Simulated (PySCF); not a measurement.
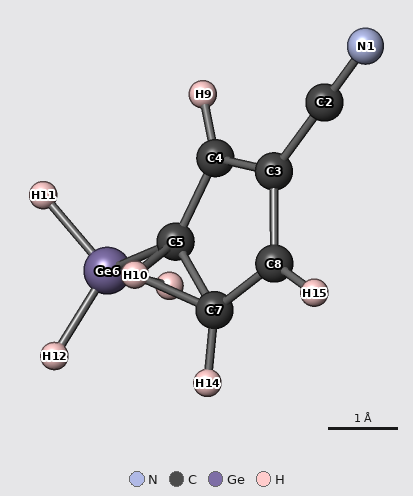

Fig. 1: The structure as given in the input (ball-and-stick view, seen at a tilt; atoms are numbered from 1 in the order of the input). Sticks mark near contacts. Bond lengths as drawn: C–C 1.39 to 1.51 Å, C–Ge 1.94 Å, C–H 1.07 to 1.28 Å, C–N 1.15 Å and Ge–H 1.49 to 1.50 Å.

# Saddle-point search of C₆H₇GeN

- system: C₆H₇GeN
- method: B3LYP-D3(BJ)/def2-SVP saddle search from the GFN2-xTB point and Hessian, gas phase (PySCF 2.14.0)

Output
```
step      E/eV     max force
  0    -64330.47388   1.8081
  1    -64330.61959   0.4138
  2    -64330.62306   0.0319
  3    -64330.62201   0.1470
  4    -64330.62336   0.0163
  5    -64330.62327   0.0348
  6    -64330.62343   0.0088
```

Trajectory as extended XYZ (Å, eV, eV/Å), 7 frames, from step=0 to step=6
```
15
Properties=species:S:1:pos:R:3:forces:R:3 step=0 energy=-64330.47388
N     1.8940   -0.4077   -3.7229    0.9020   0.0040  -1.5670
C     1.3135   -0.4042   -2.7334   -0.3370  -0.0320   0.6760
C     0.6068   -0.4002   -1.5183   -0.3520   0.0240   0.1180
C     0.7638    0.5410   -0.5009    0.1440   0.1640   0.2080
C    -0.0854    0.2132    0.5662   -0.5690   0.0930   0.1810
Ge   -0.5534    1.3105    2.0956    0.1290  -0.3320  -0.3440
C    -0.8073   -1.0341    0.1323   -0.3210   0.5340  -0.0010
C    -0.3570   -1.3467   -1.1443    0.1070  -0.2060  -0.2120
H     1.4281    1.3861   -0.5278    0.3930   0.3390   0.0110
H     0.1745   -0.9763    0.9553    0.4870  -0.3770   0.2930
H     0.6558    2.0055    2.6222    0.7920   0.3950   0.2590
H    -1.1170    0.4218    3.1576   -0.3210  -0.5700   0.5910
H    -1.5778    2.3288    1.7293   -0.6540   0.6100  -0.3250
H    -1.6548   -1.4655    0.6379   -0.2700  -0.1820   0.3660
H    -0.6837   -2.1723   -1.7488   -0.1290  -0.4640  -0.2540
15
Properties=species:S:1:pos:R:3:forces:R:3 step=1 energy=-64330.61959
N     1.9401   -0.4148   -3.7356    0.2160  -0.0020  -0.3530
C     1.3380   -0.4066   -2.7468   -0.0920  -0.0080   0.1600
C     0.5952   -0.3907   -1.5315   -0.0190  -0.0040   0.0150
C     0.7680    0.5425   -0.4932    0.0750   0.1480   0.0380
C    -0.1094    0.2190    0.5638   -0.0510  -0.0640   0.1050
Ge   -0.5604    1.3161    2.1120   -0.0060   0.0220   0.0610
C    -0.8389   -1.0120    0.1179   -0.0340   0.0590   0.1750
C    -0.3772   -1.3407   -1.1648   -0.0470  -0.0800  -0.1060
H     1.4788    1.3656   -0.4980    0.0360   0.0230   0.0070
H     0.1782   -1.0100    0.9467   -0.0300   0.0200  -0.0500
H     0.6974    2.0765    2.5712   -0.0210  -0.0140  -0.0130
H    -1.0650    0.3834    3.2339    0.0150   0.0240  -0.0280
H    -1.6718    2.3129    1.7331    0.0030  -0.0070   0.0000
H    -1.6760   -1.4533    0.6551   -0.0340  -0.0320   0.0330
H    -0.6970   -2.1878   -1.7637   -0.0130  -0.0840  -0.0440
15
Properties=species:S:1:pos:R:3:forces:R:3 step=2 energy=-64330.62306
N     1.9590   -0.4179   -3.7347   -0.0170   0.0020   0.0120
C     1.3439   -0.4061   -2.7498    0.0180  -0.0050  -0.0110
C     0.5901   -0.3866   -1.5349    0.0050   0.0030  -0.0010
C     0.7644    0.5463   -0.4915    0.0080  -0.0060   0.0080
C    -0.1137    0.2165    0.5674   -0.0110   0.0170  -0.0120
Ge   -0.5600    1.3178    2.1167    0.0080  -0.0080  -0.0070
C    -0.8467   -1.0113    0.1177   -0.0230   0.0080  -0.0060
C    -0.3868   -1.3381   -1.1711    0.0040  -0.0070   0.0000
H     1.4830    1.3644   -0.4896   -0.0100  -0.0050  -0.0020
H     0.1740   -1.0109    0.9350    0.0200  -0.0160   0.0190
H     0.6990    2.0838    2.5572   -0.0030   0.0030   0.0000
H    -1.0500    0.3901    3.2455    0.0010  -0.0020   0.0050
H    -1.6788    2.3056    1.7396   -0.0050   0.0030   0.0000
H    -1.6785   -1.4605    0.6601    0.0060   0.0050  -0.0040
H    -0.6991   -2.1931   -1.7676   -0.0010   0.0080   0.0000
15
Properties=species:S:1:pos:R:3:forces:R:3 step=3 energy=-64330.62201
N     1.9488   -0.4229   -3.7440    0.0650  -0.0110  -0.0520
C     1.3583   -0.4154   -2.7451   -0.0690   0.0140   0.0720
C     0.6106   -0.3941   -1.5260   -0.0560  -0.0070   0.0310
C     0.7943    0.5296   -0.4751   -0.0370  -0.0500  -0.0160
C    -0.1042    0.2133    0.5722   -0.0040  -0.0240  -0.0130
Ge   -0.5615    1.3159    2.1171   -0.0260   0.0280   0.0280
C    -0.8610   -0.9951    0.1082    0.0990   0.0400  -0.1010
C    -0.3932   -1.3259   -1.1777    0.0500   0.0700   0.0490
H     1.5265    1.3350   -0.4627   -0.0010   0.0000   0.0040
H     0.1539   -1.0210    0.9382    0.0040   0.0140   0.0120
H     0.6691    2.1577    2.5040   -0.0350  -0.0250  -0.0090
H    -0.9680    0.3818    3.2787    0.0140   0.0430  -0.0400
H    -1.7485    2.2363    1.7576    0.0600  -0.0420   0.0210
H    -1.7075   -1.4265    0.6381   -0.0470  -0.0300   0.0320
H    -0.7175   -2.1686   -1.7834   -0.0170  -0.0220  -0.0190
15
Properties=species:S:1:pos:R:3:forces:R:3 step=4 energy=-64330.62336
N     1.9643   -0.4201   -3.7321   -0.0050   0.0000   0.0100
C     1.3515   -0.4085   -2.7459   -0.0010   0.0000  -0.0020
C     0.5950   -0.3883   -1.5324    0.0070  -0.0020  -0.0010
C     0.7699    0.5407   -0.4858   -0.0060   0.0000  -0.0020
C    -0.1159    0.2146    0.5677    0.0110   0.0000   0.0030
Ge   -0.5589    1.3171    2.1169    0.0050  -0.0060  -0.0030
C    -0.8537   -1.0073    0.1121    0.0010  -0.0070   0.0030
C    -0.3891   -1.3346   -1.1750   -0.0030   0.0000  -0.0020
H     1.4903    1.3565   -0.4794    0.0080   0.0060   0.0000
H     0.1645   -1.0162    0.9361   -0.0060   0.0040  -0.0040
H     0.6924    2.1094    2.5303    0.0060   0.0030   0.0000
H    -1.0139    0.3923    3.2625    0.0000  -0.0060   0.0020
H    -1.7007    2.2818    1.7512   -0.0130   0.0090  -0.0040
H    -1.6904   -1.4527    0.6496   -0.0030   0.0000  -0.0020
H    -0.7054   -2.1848   -1.7760    0.0000  -0.0010   0.0000
15
Properties=species:S:1:pos:R:3:forces:R:3 step=5 energy=-64330.62327
N     1.9722   -0.4251   -3.7273   -0.0120   0.0010   0.0200
C     1.3578   -0.4120   -2.7419    0.0190  -0.0050  -0.0190
C     0.6000   -0.3902   -1.5297   -0.0050   0.0080  -0.0040
C     0.7807    0.5340   -0.4797    0.0170   0.0040   0.0030
C    -0.1113    0.2129    0.5700   -0.0220   0.0040  -0.0080
Ge   -0.5583    1.3165    2.1169   -0.0100   0.0100   0.0130
C    -0.8608   -1.0000    0.1075   -0.0100   0.0070  -0.0050
C    -0.3955   -1.3272   -1.1794    0.0040  -0.0010   0.0030
H     1.5114    1.3417   -0.4673   -0.0160  -0.0120  -0.0020
H     0.1530   -1.0208    0.9355    0.0110  -0.0100   0.0060
H     0.6789    2.1493    2.4974   -0.0190  -0.0110  -0.0030
H    -0.9640    0.3868    3.2793    0.0050   0.0190  -0.0130
H    -1.7392    2.2433    1.7645    0.0280  -0.0190   0.0080
H    -1.7057   -1.4375    0.6390    0.0070   0.0020   0.0000
H    -0.7192   -2.1716   -1.7848    0.0020   0.0030   0.0010
15
Properties=species:S:1:pos:R:3:forces:R:3 step=6 energy=-64330.62343
N     1.9738   -0.4234   -3.7260   -0.0010  -0.0010   0.0060
C     1.3582   -0.4110   -2.7416   -0.0030   0.0020   0.0000
C     0.5979   -0.3892   -1.5306    0.0030  -0.0030  -0.0010
C     0.7747    0.5365   -0.4814   -0.0080  -0.0030  -0.0010
C    -0.1169    0.2132    0.5683    0.0080  -0.0020   0.0030
Ge   -0.5577    1.3165    2.1174    0.0040  -0.0020   0.0020
C    -0.8609   -1.0031    0.1071    0.0040  -0.0020   0.0000
C    -0.3936   -1.3302   -1.1791   -0.0010   0.0010  -0.0010
H     1.5000    1.3478   -0.4706    0.0060   0.0040   0.0010
H     0.1548   -1.0196    0.9348   -0.0040   0.0040  -0.0030
H     0.6856    2.1359    2.5025   -0.0010  -0.0010  -0.0010
H    -0.9751    0.3919    3.2781    0.0000   0.0000  -0.0030
H    -1.7253    2.2559    1.7644   -0.0050   0.0040  -0.0010
H    -1.7024   -1.4446    0.6402   -0.0020  -0.0010   0.0000
H    -0.7131   -2.1768   -1.7834    0.0000   0.0000   0.0000
```

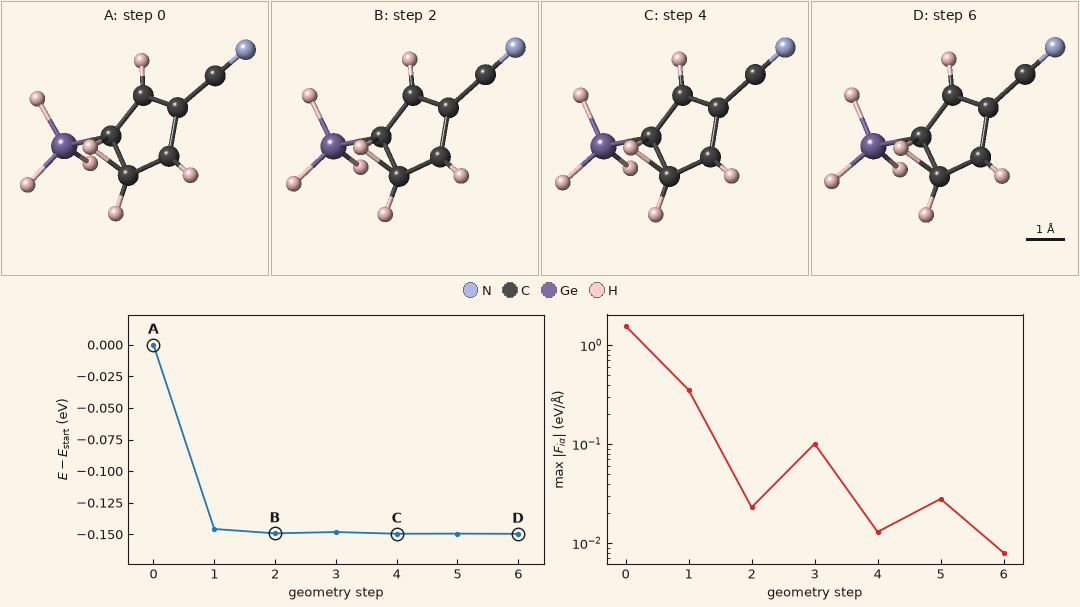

Fig. 2: Frames of the saddle-point search (ball-and-stick view, seen at a tilt) above the curves, on which the letters mark them (steps are counted from 0).

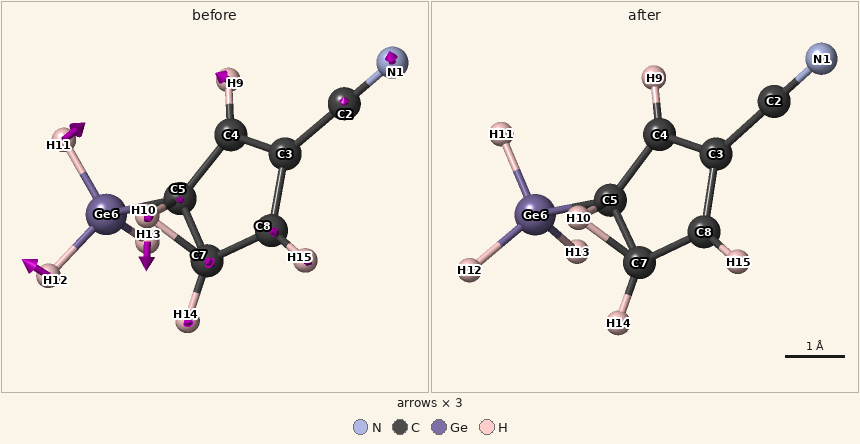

Fig. 3: Before (left) and after (right) the saddle-point search, at one scale (ball-and-stick view, seen at a tilt). The pink arrows give the displacements, magnified 3 times. The atom that moves furthest after the best rigid fit is H12 (0.19 Å). Largest moves by element: H 0.19 Å, N 0.08 Å, C 0.07 Å, Ge 0.02 Å. Among the contacts that change: Ge6–H11 1.491 → 1.538 Å, Ge6–H12 1.495 → 1.542 Å, C5–H10 1.278 → 1.315 Å, C2–C3 1.406 → 1.430 Å. Among the angles that change: C5–H10–C7 72.0° → 69.6°, C4–C5–H10 109.0° → 106.9°, C8–C7–H10 110.6° → 108.5°. Over 6 geometry steps the energy falls by 0.150 eV. Largest force component: 1.6 eV/Å at the start, 0.008 eV/Å at the end. (Atoms are counted from 1 in the order of the input.)

This output came from the following input.

Input
```
{"job": {"xc": "B3LYP", "basis": "def2-SVP", "kind": "refine"}, "charge": 0, "multiplicity": 1}
N      1.893967    -0.407729    -3.722921
C      1.313536    -0.404214    -2.733375
C      0.606804    -0.400178    -1.518268
C      0.763776     0.541041    -0.500916
C     -0.085426     0.213243     0.566164
Ge    -0.553369     1.310456     2.095592
C     -0.807298    -1.034081     0.132310
C     -0.357040    -1.346673    -1.144327
H      1.428093     1.386091    -0.527753
H      0.174500    -0.976279     0.955267
H      0.655793     2.005523     2.622159
H     -1.116978     0.421841     3.157616
H     -1.577799     2.328797     1.729289
H     -1.654823    -1.465497     0.637918
H     -0.683737    -2.172341    -1.748755
```

The first line tells a small driver script what to run in PySCF; the rest is the geometry in Å.

Launched with:
```bash
OMP_NUM_THREADS=1 python <driver script> task.json out
```

Results in brief

| quantity | value |
| --- | --- |
| outcome | converged |
| total energy | −2364.106826 hartree |
| hardware | 1 CPU thread, shared host |
| wall time | 2.4 min |
| peak memory | 0.76 GiB |

Hardware: one thread of Arm Neoverse V1. The machine was shared with other jobs.
